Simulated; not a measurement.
```sh
dft run in.yaml --threads 8 --pin off --events-out ev --progress --plain --max-ram 19148MiB
```

```yaml
crystal:
  periodic: [false, false, false]
  atoms:
    - {symbol: Si, position_ang: [-0.305146, -1.188843, -0.511716]}
    - {symbol: Cl, position_ang: [1.336718, -2.305479, 0.030208]}
    - {symbol: Cl, position_ang: [-0.768423, -1.655764, -2.443860]}
    - {symbol: H, position_ang: [-1.383258, -1.603226, 0.403476]}
    - {symbol: N, position_ang: [-0.063959, 0.481433, -0.440089]}
    - {symbol: C, position_ang: [0.187901, 1.190509, 0.799775]}
    - {symbol: H, position_ang: [0.276318, 0.948456, -1.265862]}
    - {symbol: H, position_ang: [1.253841, 1.265862, 1.041291]}
    - {symbol: H, position_ang: [-0.300900, 0.669022, 1.626556]}
    - {symbol: H, position_ang: [-0.233294, 2.198029, 0.760121]}
basis:
  gaussian: {orbitals: def2-TZVPP}
hamiltonian: {xc: {name: CAM-B3LYP}, dispersion: d4}
```

Work out the structure from the coordinates.

Formula CH₅Cl₂NSi. This geometry has C1 symmetry. Coordination, clear cases only: 1 Si tetrahedral; 1 C tetrahedral.

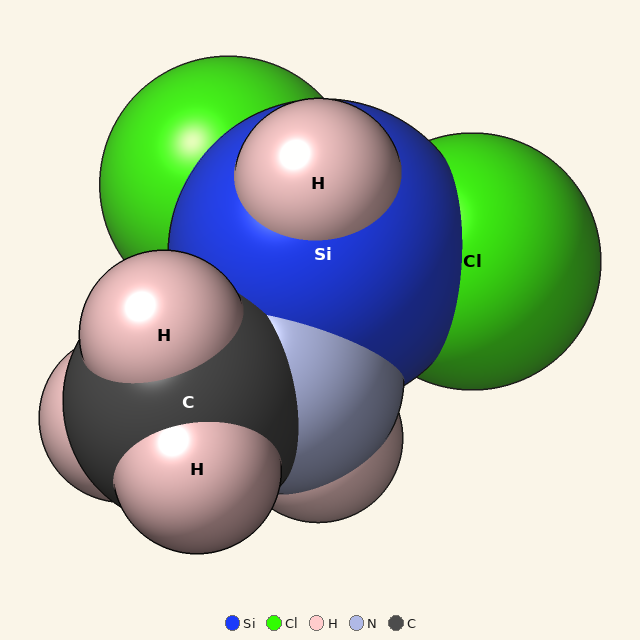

The CAM-B3LYP-D4/def2-TZVPP run behind this (10 atoms in its input) needed 0.9 s on 8 threads of AMD EPYC 9R45. The host was shared with other jobs. The program was a development build.
